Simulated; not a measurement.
**Ba on Mg(0001): change of the work function**

Aim: the work function of Mg(0001) at several coverages of Ba (fcc site), and the dipole that each adsorbate carries.

Method: plane-wave DFT, PBE, built-in PAW.

## Step 1: The structure

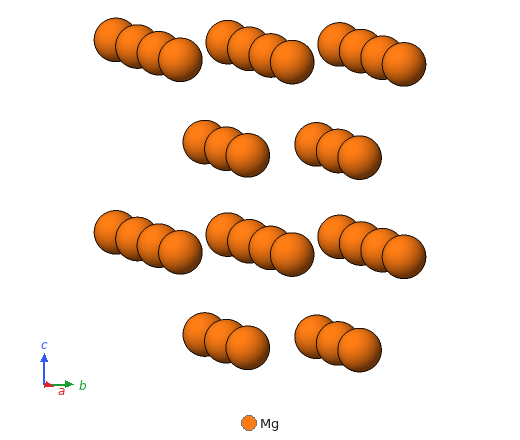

Start, viewed from the side, with the c axis up; magnesium orange. 3×2×1 cells are drawn. Some periodic images of atoms are drawn too.

The cell holds 4 atoms: 4 Mg. Cell: a = 3.210 Å, b = 3.210 Å, c = 25.820 Å, α = 90.0°, β = 90.0°, γ = 60.0°. Vacuum lies along c.

## Step 2: The clean slab

The bare slab comes first, as the zero from which every change is counted. The two lowest layers are held at bulk places and the upper ones relax. The dipole correction removes the false field that a one-sided slab makes across the periodic vacuum, so each face gets a flat vacuum level of its own.

File input.yaml:

```yaml
crystal:
  lattice:
    - [3.21, 0.0, 0.0]
    - [1.605, 2.7799415461, 0.0]
    - [0.0, 0.0, 25.81956]
  atoms:
    - { symbol: Mg, position: [0.6666666667, 0.6666666667, 0.3485729424] }
    - { symbol: Mg, position: [0.0, 0.0, 0.4495243141] }
    - { symbol: Mg, position: [0.6666666667, 0.6666666667, 0.5504756859] }
    - { symbol: Mg, position: [0.0, 0.0, 0.6514270576] }
kpoints:
  mp_grid: { grid: [12, 12, 1] }
hamiltonian:
  xc: pbe
scf:
  occupations: { method: fermi_dirac, width: 0.1 }
  convergence: { dr2_threshold: 1.0e-08 }
efield:
  axis: 3
  dipole_correction: true
  ramp_position: 0.97
  ramp_width: 0.06
relax:
  f_tol: 0.02
  max_steps: 60
  constraints: [{ sites: [0, 1] }]
output:
  write_potential: true
  write_density: true
  volumetric_format: npy
```

Started as:

```bash
> dft run input.yaml --threads 4 --pin off --max-ram 16384MiB --backend cpu --events-out ev --progress --plain --runs-dir out
```

Numbers of over 12 decimals in the logs are rounded to 6 here.

The program printed:

```text
Engine: dft, aarch64-unknown-linux-gnu
Pseudopotentials: kind: paw
Pseudopotential: Mg, paw, valence charge 10, recommended cutoff 420 eV (normal), Mg.paw
Functional definition: PBE
  parameter kappa = 0.804
  parameter beta = 0.066725
  exchange = pbe_x(kappa = kappa, mu = beta*pi^2/3)
  correlation = pbe_c(beta = beta)
Crystal: 4 atoms, lattice volume = 230.404 Å³
Basis set: ecut = 420 eV, 4575 PW (Γ), exchange–correlation on 48×48×360 points (8 copies of the dense FFT grid, shifted against one another)
Bands: 24, of which v1, the nominal top of the filled ones, is band 20 counted from 1 (19 counted from 0)
Symmetry: 6 space group operations
k-points: 19 of 144 (time reversal used)
Non-local potential: Mg, projectors of the file, l = 0: 3, l = 1: 2, l = 2: 1
PAW form: soft (Blöchl's): semilocal exchange-correlation on the pseudo side does not see the compensation charge
PAW one-centre angular grid: Mg, 110 points (default); XC on 64 Gauss nodes
Initial density: superposition of atomic densities (neutral atoms: chi_scale 0, normalization atom), corrected by the library's trained network
Initial wavefunctions: pseudopotential atomic-orbital guess
Functional: x = pbe(κ = 0.804, μ = 0.219515), c = pbe(β = 0.066725)
SCF iter   1: F=—  HF=-7694.613554 eV  |F-HF|=—  |Δ(HF+E_count)|=         —  Δρ=7.47e-4  dr2=5.39e-3  ethr=1.77e-3  p=0.000 e·Å  D=2.46e-14 V/Å  ΔV_dip=-0.00 eV  dr2_dipole=1.19e-8  V_vac-E_F(+/−)=3.79/3.79 eV  ⟨swp⟩=8.1  Hψ=2477  notcnv=0
efield: sawtooth ramp at fractional position 0.9700 (set: `efield.ramp_position`, or a place that a band, a saddle search or an elastic batch's reference lends), width 0.0600; the density the first Hamiltonian is built on has a dipole p = 0.000 e·Å; the dipole correction subtracts the counter field D = 2.46e-14 V/Å, which shifts the + side's vacuum level by -0.00 eV against the − side's; the planar-averaged density in the ramp window peaks in size at 1.5e-5 e/Å³
preconditioner: auto → LDOS  [metal: Δε(μ)=0.163 eV  Ē_g=4.548 eV  σ=0.100 eV  W_gap=0.39  n_scr=16 (ndim 8)  ℏωp=6.9 eV  f_vac=0.528  D(μ)=2.23/eV (n_scr^D=10)  β→1.0]
SCF iter   2: F=—  HF=-7694.613895 eV  |F-HF|=—  |Δ(HF+E_count)|=   3.41e-4  Δρ=2.82e-4  dr2=3.90e-4  ethr=1.35e-5  p=0.000 e·Å  D=1.21e-5 V/Å  ΔV_dip=-0.00 eV  dr2_dipole=1.36e-8  V_vac-E_F(+/−)=3.82/3.82 eV  ⟨swp⟩=2.1  Hψ=706  notcnv=0
SCF iter   3: F=—  HF=-7694.613927 eV  |F-HF|=—  |Δ(HF+E_count)|=   3.18e-5  Δρ=9.30e-5  dr2=4.23e-5  ethr=9.74e-7  p=-0.000 e·Å  D=-5.78e-8 V/Å  ΔV_dip=0.00 eV  dr2_dipole=1.56e-10  V_vac-E_F(+/−)=3.80/3.80 eV  ⟨swp⟩=2.3  Hψ=617  notcnv=0
SCF iter   4: F=—  HF=-7694.613950 eV  |F-HF|=—  |Δ(HF+E_count)|=   2.27e-5  Δρ=2.68e-5  dr2=4.91e-6  ethr=1.06e-7  p=-0.000 e·Å  D=-1.87e-7 V/Å  ΔV_dip=0.00 eV  dr2_dipole=4.57e-11  V_vac-E_F(+/−)=3.79/3.79 eV  ⟨swp⟩=2.0  Hψ=527  notcnv=0
SCF iter   5: F=—  HF=-7694.613928 eV  |F-HF|=—  |Δ(HF+E_count)|=   2.16e-5  Δρ=6.90e-6  dr2=4.91e-7  ethr=1.23e-8  p=-0.000 e·Å  D=-1.87e-7 V/Å  ΔV_dip=0.00 eV  dr2_dipole=4.51e-11  V_vac-E_F(+/−)=3.79/3.79 eV  ⟨swp⟩=2.1  Hψ=509  notcnv=0
SCF iter   6: F=—  HF=-7694.613928 eV  |F-HF|=—  |Δ(HF+E_count)|=   2.89e-7  Δρ=1.60e-6  dr2=2.03e-8  ethr=1.23e-9  p=-0.000 e·Å  D=-9.95e-8 V/Å  ΔV_dip=0.00 eV  dr2_dipole=1.03e-12  V_vac-E_F(+/−)=3.79/3.79 eV  ⟨swp⟩=2.0  Hψ=530  notcnv=0
SCF iter   7: F=-7694.613928 eV  HF=-7694.613928 eV  |F-HF|=7.70e-10  |Δ(HF+E_count)|=   7.81e-9  Δρ=3.80e-7  dr2=3.37e-10  ethr=2.50e-11  p=-0.000 e·Å  D=-9.49e-9 V/Å  ΔV_dip=0.00 eV  dr2_dipole=6.65e-13  V_vac-E_F(+/−)=3.79/3.79 eV  ⟨swp⟩=8.7  Hψ=2636  notcnv=0
SCF 1 converged in 7 iterations: F = -7694.613928 eV  dr2 = 3.37e-10
  greatest PAW one-centre occupation: 1.000 electrons in one spin orbital (limit 2), on the Mg atom at site 2 (counted from 0), in its partial waves of l = 0
relax step   1: F+E_penalty+E_count = -7694.61392834 eV  Δ(F+E_penalty+E_count) = +0.000e0 eV  max|allowed force component| = 4.415e-2 eV/Å  Δτ_max = 0.0000 Å  (7 SCF iters, accepted)
Initial density: handed on by an earlier stage of this run
Initial wavefunctions: those handed on with the density
iter 1 solved again at ethr=7.55e-6 eV; its pass at ethr=3.10e-3 eV (dr2=3.02e-3 eV) is discarded
SCF iter   1: F=—  HF=-7694.614720 eV  |F-HF|=—  |Δ(HF+E_count)|=         —  Δρ=2.19e-4  dr2=9.85e-4  ethr=7.55e-6  p=-0.000 e·Å  D=-2.58e-8 V/Å  ΔV_dip=0.00 eV  dr2_dipole=5.18e-5  V_vac-E_F(+/−)=3.79/3.79 eV  ⟨swp⟩=2.3  Hψ=1585  notcnv=0
efield: sawtooth ramp at fractional position 0.9700 (set: `efield.ramp_position`, or a place that a band, a saddle search or an elastic batch's reference lends), width 0.0600; the density the first Hamiltonian is built on has a dipole p = -0.000 e·Å; the dipole correction subtracts the counter field D = -2.58e-8 V/Å, which shifts the + side's vacuum level by +0.00 eV against the − side's; the planar-averaged density in the ramp window peaks in size at 3.7e-7 e/Å³
preconditioner: auto → LDOS  [metal: Δε(μ)=0.173 eV  Ē_g=4.535 eV  σ=0.100 eV  W_gap=0.41  n_scr=16 (ndim 8)  ℏωp=6.9 eV  f_vac=0.529  D(μ)=2.24/eV (n_scr^D=10)  β→1.0]
SCF iter   2: F=—  HF=-7694.614661 eV  |F-HF|=—  |Δ(HF+E_count)|=   5.90e-5  Δρ=7.35e-5  dr2=3.77e-5  ethr=2.46e-6  p=-0.000 e·Å  D=-6.75e-5 V/Å  ΔV_dip=0.00 eV  dr2_dipole=1.71e-6  V_vac-E_F(+/−)=3.79/3.79 eV  ⟨swp⟩=2.0  Hψ=503  notcnv=0
SCF iter   3: F=—  HF=-7694.614690 eV  |F-HF|=—  |Δ(HF+E_count)|=   2.95e-5  Δρ=2.08e-5  dr2=3.89e-6  ethr=9.43e-8  p=0.000 e·Å  D=9.60e-5 V/Å  ΔV_dip=-0.00 eV  dr2_dipole=1.73e-10  V_vac-E_F(+/−)=3.79/3.79 eV  ⟨swp⟩=2.0  Hψ=776  notcnv=0
SCF iter   4: F=—  HF=-7694.614664 eV  |F-HF|=—  |Δ(HF+E_count)|=   2.60e-5  Δρ=5.71e-6  dr2=4.02e-7  ethr=9.73e-9  p=0.000 e·Å  D=1.11e-4 V/Å  ΔV_dip=-0.00 eV  dr2_dipole=1.70e-8  V_vac-E_F(+/−)=3.79/3.79 eV  ⟨swp⟩=2.0  Hψ=522  notcnv=0
SCF iter   5: F=-7694.614664 eV  HF=-7694.614664 eV  |F-HF|=2.90e-9  |Δ(HF+E_count)|=   3.01e-8  Δρ=1.43e-6  dr2=7.83e-9  ethr=2.50e-11  p=0.000 e·Å  D=1.31e-4 V/Å  ΔV_dip=-0.00 eV  dr2_dipole=1.09e-9  V_vac-E_F(+/−)=3.79/3.79 eV  ⟨swp⟩=7.8  Hψ=2951  notcnv=0
SCF 2 converged in 5 iterations: F = -7694.614664 eV  dr2 = 7.83e-9
  greatest PAW one-centre occupation: 1.000 electrons in one spin orbital (limit 2), on the Mg atom at site 1 (counted from 0), in its partial waves of l = 0
relax step   2: F+E_penalty+E_count = -7694.61466413 eV  Δ(F+E_penalty+E_count) = -7.358e-4 eV  max|allowed force component| = 1.544e-2 eV/Å  Δτ_max = 0.0287 Å  (5 SCF iters, accepted)
NSCF: frozen V_eff on 19 k-points
the band table was solved once a step of the walk had ended and its energy, with any forces and stress, was formed, with the checks that follow a solve (2497 applications of the Hamiltonian). They found nothing against the state; the energy, forces and stress were not computed again (output.eigenvalues in the input reference)
WARN: The output density's exchange-correlation potential varies sharply where the density is thin. Do not read a vacuum level from v_tot or v_xc, or from such a field of the output density. On a cell that repeats whose density bears no net charge and no dipole along the vacuum's axis use v_es (v_loc + v_h of the components); under efield.dipole_correction with no amplitude use v_es + v_field, which holds any externa [...]
SCF converged after 5 iterations
Free energy (F): -7694.614664 eV
Harris-Foulkes:  -7694.614664 eV  (|F-HF|=2.90e-9)
Internal energy: -7694.543245 eV  (E = F + TS)
E sigma→0 (E₀):  -7694.578954 eV
Entropy (-TS):   -0.071420 eV (-17.855 meV/atom)
Fermi energy:    0.029478 eV
Dipole field:    D = 0.000172 V/Å  (p = 0.000219 e·Å, saw-weighted, corrected)
Work function:   Φ+ = 3.7873 eV   Φ− = 3.7918 eV
Levels:          The Fermi level and band energies are counted from a zero that moves with the ramp; work functions are not
--- Per-component energies (eV) ---
  E_band       = -1655.090313
  E_kinetic    = 297.500953
  E_local      = -32041.579238  (includes V_loc(G=0)·N_el)
  E_nonlocal   = 383.077103
  E_hartree    = 14982.417456
  E_xc         = -112.093321
  E_vxc        = -144.525410  (∫ρ·V_xc dr)
  E_paw        = -1170.697246  (= ΣΔE_a)
  E_vpaw       = -114.398191  (= ΣTr[D̂ρ^β])
  E_aug_tail   = -0.000015  (compensation charges beyond the density's cutoff)
  E_efield     = 0.000000  (sawtooth field / dipole correction)
  E_vefield    = -0.000058  (∫n·V_field dr)
  E_ewald      = 9966.831063
  E_smearing   = -0.071420  (= −TS)
  E_closure    = -0.000000  (closes the sum)
  Σ components = -7694.614664   (vs F -7694.614664, Δ=0.00e0)
--- Forces (eV/Å), atoms counted from 1 ---
  atom   1  Mg    -0.00000000     0.00000000    -0.04352536
  atom   2  Mg     0.00000000    -0.00000000     0.03942650
  atom   3  Mg    -0.00000000     0.00000000    -0.01135302
  atom   4  Mg     0.00000000    -0.00000000     0.01543563
  max |Σ_I F_I| component: 1.63e-5 eV/Å
--- Band table (eV; the first three rows and the last of 19) ---
  k-point 0: bands = [... 16 lower, -6.5118, -5.7358, -4.4563, -2.7079, -0.9499, 1.2324, 2.8336, 3.6962]
  k-point 1: bands = [... 16 lower, -6.3761, -5.6010, -4.3227, -2.5750, -0.8237, 1.3598, 2.9633, 3.8279]
  k-point 2: bands = [... 16 lower, -5.9704, -5.1979, -3.9232, -2.1781, -0.4451, 1.7374, 3.3475, 4.2198]
  k-point 18: bands = [... 16 lower, -0.2640, -0.2571, -0.2503, 0.4095, 0.4203, 0.4303, 1.5893, 2.1911]
--- Relaxed structure (2 steps of the walk, 2 accepted, 0 SCFs on fresh bases) ---
  F+E_penalty+E_count = -7694.61466413 eV   max|allowed force component| = 1.544e-2 eV/Å
  atoms:
    - { symbol: Mg, position: [0.666667, 0.666667, 0.348573] }
    - { symbol: Mg, position: [0.0, 0.0, 0.449524] }
    - { symbol: Mg, position: [0.666667, 0.666667, 0.550673] }
    - { symbol: Mg, position: [0, 0, 0.652538] }
```

Wall time 3.6 s (4 threads of Arm Neoverse V1, shared host); peak memory 0.47 GiB.

Step by step:

| step | energy less that of the first step (eV) | largest force component (eV/Å) |
| --- | --- | --- |
| 1 | 0.0000 | 0.0442 |
| 2 | -0.0007 | 0.0154 |

Forces are held to the 6 operations that the run works with; a distortion that breaks them can't arise in this run.

The atoms that moved most (Å):

| atom | dx | dy | dz | length |
| --- | --- | --- | --- | --- |
| Mg4 | 0.000 | 0.000 | 0.029 | 0.029 |
| Mg3 | 0.000 | 0.000 | 0.005 | 0.005 |

The relaxed structure:

```xyz
4
Lattice="3.2100 0.0000 0.0000 1.6050 2.7799 0.0000 0.0000 0.0000 25.8196" Properties=species:S:1:pos:R:3
Mg    3.2100    1.8533    9.0000
Mg    0.0000    0.0000   11.6065
Mg    3.2100    1.8533   14.2181
Mg    0.0000    0.0000   16.8482
```

Numbers from this step:

```yaml
energy_at_zero_smearing: -7694.5790 eV
work_function_upper_face: 3.787 eV
dipole_along_the_normal: 2.19e-4 e·Å
```

Running mean over 2.60652 Å of the planar mean; the ramp of the sawtooth is left out. The electron's electrostatic potential energy less the Fermi level by z:

| z (Å) | electron's electrostatic potential energy less the Fermi level (eV) |
| --- | --- |
| 4 | 3.79 |
| 5 | 3.78 |
| 6 | 3.64 |
| 7 | 2.60 |
| 8 | -2.09 |
| 9 | -4.02 |
| 10 | -4.04 |
| 11 | -4.01 |
| 12 | -3.99 |
| 13 | -3.98 |
| 14 | -4.00 |
| 15 | -3.95 |
| 16 | -3.97 |
| 17 | -3.95 |
| 18 | -1.31 |
| 19 | 2.90 |
| 20 | 3.68 |
| 21 | 3.78 |
| 22 | 3.79 |

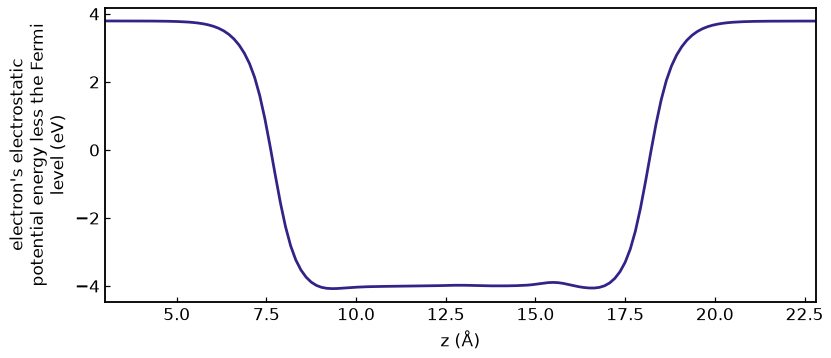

Electron's electrostatic potential energy less the Fermi level against z.

The relaxation took 2 steps and lowered the energy by 7.4e-4 eV; the largest force on the free atoms ends at 0.015 eV/Å.

The work function of the upper face is 3.79 eV.

(Continued in part 2 of 4.)

[Logs are printed without paths, hosts, clocks, repeated set-up lines and the standing remarks that a program may print on its own settings, such as how far it seeks lower states.]

[Hosts, paths, dates, database ids (printed as entryN), source tags and the programs' standing remarks are cut or masked in the printed files.]

[Maps of the electrostatic potential energy from the program leave out the sawtooth potential of an applied field or a dipole correction, so their vacuum need not be flat; planar profiles and work functions include it.]
